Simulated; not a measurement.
**Geometry relaxation of Si2H6OF4 (part 2 of 2)**

Continued. System: Si2H6OF4. Method: RKS PBE0-D4/def2-TZVP. The geometry is a transition state displaced along its imaginary mode. The reaction was set up to form Si1–F8, H7–F10 and O2–H9 and to break Si1–O2, H7–F8 and H9–F10 (atoms counted from 1 in the order of the input); sticks are drawn by distance alone.

Geometry of the input (Å):
```
Si -0.8692  0.3444  1.0969
O  0.3076  -0.1942  -0.1933
Si 0.0666  0.0161  -1.9088
F  -1.7680  0.7965  -0.2550
F  -0.5965  1.8661  1.5154
H  -1.9531  -0.5103  1.6001
H  1.4482  -0.7115  1.6486
F  0.1396  -0.2271  2.1309
H  0.9634  -0.5097  0.1073
F  2.0334  -0.9593  1.2153
H  0.0134  1.4480  -2.2287
H  1.3209  -0.5994  -2.3930
H  -1.1060  -0.7598  -2.3358
```

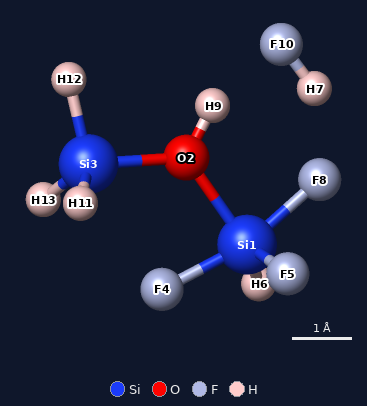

Fig. 1: The geometry at step 5 of the log (ball-and-stick view, seen at a tilt; atoms are numbered from 1 in the order of the input).

Output, continued
```
relax step  10: F+E_penalty+E_count = -28761.34271753 eV  Δ(F+E_penalty+E_count) = -1.318e-5 eV  max|allowed force component| = 3.743e-3 eV/Å  Δτ_max = 0.0027 Å  (24 SCF iters, accepted)
1575 factors; their error is unknown
mean field evaluation 96: about -28761.0996 eV, gradient 4.6e-3 eV
mean field -28761.09959835 eV, -1056.9509152660 hartree, gradient 1.3e-5 eV, S^2 0.000000; 1 other end points of the search recorded, 0 dependent functions left out
the calculation of the forces begins
reference -28761.09963209 eV, -1056.9509165059 hartree; 39, 39 occupied and 226, 226 virtual orbitals, 1575 factors
Total energy: -28761.34275127 eV, -1056.9598509710 hartree
Atom 0 at    -0.949012     0.384023     1.030319 Å, force    -0.002365    -0.001454     0.001519 eV/Å
Atom 1 at     0.244404    -0.210064    -0.203238 Å, force     0.001479     0.000490    -0.001818 eV/Å
Atom 2 at     0.027458     0.032353    -1.901176 Å, force    -0.000956     0.003743    -0.000633 eV/Å
Atom 3 at    -1.805257     0.783212    -0.339242 Å, force    -0.001332     0.000649    -0.002160 eV/Å
Atom 4 at    -0.643760     1.883375     1.461849 Å, force     0.000014     0.000542    -0.000770 eV/Å
Atom 5 at    -2.054890    -0.385330     1.613940 Å, force     0.000970     0.000447     0.000174 eV/Å
Atom 6 at     1.571033    -0.781412     1.839064 Å, force     0.001618    -0.001690    -0.002502 eV/Å
Atom 7 at     0.143431    -0.267296     2.163438 Å, force     0.002488    -0.000365     0.000098 eV/Å
Atom 8 at     1.104195    -0.575566     0.126856 Å, force    -0.000216    -0.002890    -0.000128 eV/Å
Atom 9 at     2.229195    -1.031184     1.191905 Å, force    -0.002501     0.002176     0.002743 eV/Å
Atom 10 at    -0.048532     1.470489    -2.201445 Å, force     0.000831    -0.000155     0.000060 eV/Å
Atom 11 at     1.298044    -0.537082    -2.412141 Å, force     0.000404    -0.000132     0.001788 eV/Å
Atom 12 at    -1.116211    -0.765621    -2.370130 Å, force    -0.000433    -0.001360     0.001630 eV/Å
Dipole moment:     0.184676    -0.311265    -0.531081 e Å
```

Trajectory as extended XYZ (Å, eV, eV/Å), 8 of the 10 frames kept, from step=1 to step=10
```
13
Properties=species:S:1:pos:R:3:forces:R:3 step=1 energy=-28758.16461
Si   -0.8692    0.3444    1.0969   -3.0959   1.9150  -2.5313
O     0.3076   -0.1942   -0.1933  -15.2114   7.2273  -6.9804
Si    0.0666    0.0161   -1.9088   -0.0412  -0.0255   0.3929
F    -1.7680    0.7965   -0.2550    0.2606  -0.1791   0.0512
F    -0.5965    1.8661    1.5154   -0.0914  -0.0394  -0.0053
H    -1.9531   -0.5103    1.6001   -0.2002   0.0408  -0.0312
H     1.4482   -0.7115    1.6486  -12.3463   5.2362  10.2627
F     0.1396   -0.2271    2.1309    1.5887  -1.0680   2.7502
H     0.9634   -0.5097    0.1073   14.7490  -7.0597   5.8368
F     2.0334   -0.9593    1.2153   14.3466  -6.0571  -9.7200
H     0.0134    1.4480   -2.2287    0.0037   0.0409   0.0250
H     1.3209   -0.5994   -2.3930    0.0379  -0.0064  -0.0683
H    -1.1060   -0.7598   -2.3358    0.0000  -0.0251   0.0178
13
Properties=species:S:1:pos:R:3:forces:R:3 step=2 energy=-28761.11962
Si   -0.9086    0.3639    1.0772   -1.9597   1.3114  -2.0549
O     0.2704   -0.1835   -0.2185   -1.2324   0.4869  -0.0937
Si    0.0281    0.0329   -1.9242    0.0880  -0.0609   0.3566
F    -1.7834    0.8048   -0.2897    0.0928  -0.0958   0.0491
F    -0.6382    1.8854    1.4932   -0.0571  -0.1421   0.0565
H    -2.0124   -0.4769    1.5714   -0.0170   0.0659   0.0407
H     1.5031   -0.7424    1.7655   -0.5325   0.2249   1.0479
F     0.1164   -0.2191    2.1499    1.5933  -0.9382   1.4938
H     1.0755   -0.5652    0.1266    1.3033  -0.5641   0.0074
F     2.2131   -1.0330    1.2415    0.8015  -0.3404  -0.7530
H    -0.0144    1.4683   -2.2320   -0.0357   0.0299  -0.0305
H     1.2866   -0.5786   -2.4143   -0.0121   0.0171  -0.0796
H    -1.1361   -0.7567   -2.3468   -0.0325   0.0053  -0.0402
13
Properties=species:S:1:pos:R:3:forces:R:3 step=4 energy=-28761.28173 accepted=F
Si   -0.9727    0.4120    1.0231    0.6772  -0.6367   0.4100
O     0.2549   -0.2060   -0.1751   -0.4260   0.3009  -0.5625
Si    0.0359    0.0222   -1.8839    0.0311  -0.0308   0.1835
F    -1.7693    0.8103   -0.3706   -0.2252   0.1253   0.0533
F    -0.6891    1.8915    1.5169   -0.0529   0.1586  -0.1200
H    -2.0450   -0.3956    1.6143   -0.1687   0.0865  -0.1656
H     1.6036   -0.7941    1.8199    0.0461  -0.0546  -0.3664
F     0.1188   -0.2606    2.1839    0.0740   0.0880  -0.2057
H     1.1182   -0.5746    0.1543   -0.0414  -0.0116   0.0434
F     2.1861   -1.0280    1.0867    0.0539  -0.0025   0.6401
H    -0.0412    1.4565   -2.2141    0.0077  -0.0414   0.0234
H     1.3043   -0.5464   -2.4053   -0.0011  -0.0071   0.0457
H    -1.1043   -0.7872   -2.3500    0.0254   0.0254   0.0207
13
Properties=species:S:1:pos:R:3:forces:R:3 step=5 energy=-28761.33643
Si   -0.9440    0.3887    1.0349   -0.0242  -0.0419  -0.1477
O     0.2639   -0.1983   -0.2003   -0.1407   0.0862  -0.0435
Si    0.0247    0.0299   -1.9000    0.0151  -0.0239   0.0797
F    -1.7841    0.8021   -0.3397   -0.0192   0.0364  -0.0353
F    -0.6705    1.8868    1.4935   -0.0108   0.0036  -0.0135
H    -2.0459   -0.4197    1.5742    0.0087   0.0253   0.0206
H     1.5768   -0.7848    1.8527    0.0683  -0.0256  -0.1941
F     0.1365   -0.2503    2.1718    0.1380  -0.0761   0.0939
H     1.1222   -0.5708    0.1315   -0.0409   0.0152  -0.0110
F     2.2105   -1.0284    1.1748   -0.0066  -0.0004   0.2262
H    -0.0376    1.4650   -2.2202   -0.0005  -0.0055   0.0113
H     1.2809   -0.5597   -2.4254    0.0000   0.0044   0.0102
H    -1.1333   -0.7608   -2.3478    0.0126   0.0024   0.0032
13
Properties=species:S:1:pos:R:3:forces:R:3 step=6 energy=-28761.33794
Si   -0.9463    0.3795    1.0234   -0.0743   0.0565   0.1110
O     0.2529   -0.1741   -0.1979    0.1457  -0.1528  -0.0511
Si    0.0241    0.0309   -1.8956   -0.0192   0.0661  -0.1087
F    -1.8050    0.8035   -0.3398    0.0070  -0.0518   0.0038
F    -0.6243    1.8720    1.4603   -0.0312   0.0779   0.0709
H    -2.0516   -0.4075    1.5885    0.0079   0.0323  -0.0157
H     1.5678   -0.7844    1.8412   -0.0727  -0.0024   0.0497
F     0.1329   -0.2844    2.1673    0.0090  -0.0038  -0.0338
H     1.1126   -0.5455    0.1299   -0.0290  -0.0071   0.0226
F     2.2212   -1.0339    1.1911    0.0586   0.0057  -0.0543
H    -0.0519    1.4636   -2.2207   -0.0049  -0.0012  -0.0069
H     1.2916   -0.5461   -2.4059   -0.0017  -0.0086   0.0112
H    -1.1238   -0.7738   -2.3419    0.0047  -0.0107   0.0014
13
Properties=species:S:1:pos:R:3:forces:R:3 step=7 energy=-28761.34200
Si   -0.9475    0.3836    1.0279    0.0321   0.0136  -0.0031
O     0.2556   -0.1953   -0.2037   -0.0832   0.0241   0.0064
Si    0.0242    0.0314   -1.9008    0.0353  -0.0075  -0.0268
F    -1.7956    0.7972   -0.3426    0.0056  -0.0088   0.0085
F    -0.6457    1.8769    1.4809    0.0034   0.0004  -0.0039
H    -2.0560   -0.3875    1.6011   -0.0153  -0.0155   0.0003
H     1.5627   -0.7811    1.8389    0.0432  -0.0231  -0.0312
F     0.1411   -0.2845    2.1564   -0.0266   0.0164   0.0382
H     1.1118   -0.5642    0.1297    0.0451  -0.0183  -0.0097
F     2.2307   -1.0258    1.1971   -0.0275   0.0147   0.0227
H    -0.0504    1.4659   -2.2181   -0.0061   0.0015   0.0040
H     1.2913   -0.5442   -2.4143   -0.0037   0.0007  -0.0037
H    -1.1220   -0.7727   -2.3526   -0.0022   0.0018  -0.0016
13
Properties=species:S:1:pos:R:3:forces:R:3 step=9 energy=-28761.34270
Si   -0.9496    0.3834    1.0301    0.0090   0.0044   0.0033
O     0.2451   -0.2092   -0.2036   -0.0076   0.0047   0.0028
Si    0.0273    0.0326   -1.9015    0.0031  -0.0026   0.0052
F    -1.8053    0.7837   -0.3396    0.0015  -0.0029   0.0024
F    -0.6443    1.8826    1.4627   -0.0025  -0.0025  -0.0021
H    -2.0556   -0.3861    1.6136    0.0032   0.0012  -0.0031
H     1.5713   -0.7822    1.8392   -0.0034   0.0023   0.0021
F     0.1431   -0.2682    2.1632   -0.0039  -0.0012  -0.0042
H     1.1052   -0.5737    0.1265   -0.0001  -0.0038   0.0005
F     2.2301   -1.0298    1.1923    0.0025  -0.0010  -0.0028
H    -0.0464    1.4706   -2.2030   -0.0015   0.0018  -0.0001
H     1.2970   -0.5391   -2.4118    0.0004   0.0004  -0.0017
H    -1.1177   -0.7647   -2.3681   -0.0007  -0.0008  -0.0023
13
Properties=species:S:1:pos:R:3:forces:R:3 step=10 energy=-28761.34272
Si   -0.9490    0.3840    1.0303   -0.0024  -0.0015   0.0015
O     0.2444   -0.2101   -0.2032    0.0015   0.0005  -0.0018
Si    0.0275    0.0324   -1.9012   -0.0010   0.0037  -0.0006
F    -1.8053    0.7832   -0.3392   -0.0013   0.0006  -0.0022
F    -0.6438    1.8834    1.4618    0.0000   0.0005  -0.0008
H    -2.0549   -0.3853    1.6139    0.0010   0.0004   0.0002
H     1.5710   -0.7814    1.8391    0.0016  -0.0017  -0.0025
F     0.1434   -0.2673    2.1634    0.0025  -0.0004   0.0001
H     1.1042   -0.5756    0.1269   -0.0002  -0.0029  -0.0001
F     2.2292   -1.0312    1.1919   -0.0025   0.0022   0.0027
H    -0.0485    1.4705   -2.2014    0.0008  -0.0002   0.0001
H     1.2980   -0.5371   -2.4121    0.0004  -0.0001   0.0018
H    -1.1162   -0.7656   -2.3701   -0.0004  -0.0014   0.0016
```

Summary

| quantity | value |
| --- | --- |
| outcome | converged |
| total energy | −28761.3428 eV |
| mean-field energy | −28761.0996 eV |
| dispersion energy | −0.2431 eV |
| SCF solution under orbital rotations | stable |
| largest force (length of the vector) at the end | 0.004 eV/Å |
| dipole moment | 3.09 D |
| hardware | 4 CPU threads and a GPU, shared host |
| wall time | 15 s (CPU time 18 s) |
| peak memory | 0.95 GiB |

Hardware used: one NVIDIA H100 GPU, with 4 threads of AMD EPYC 7R13. The machine and GPU were shared with other jobs. The program was a development build.
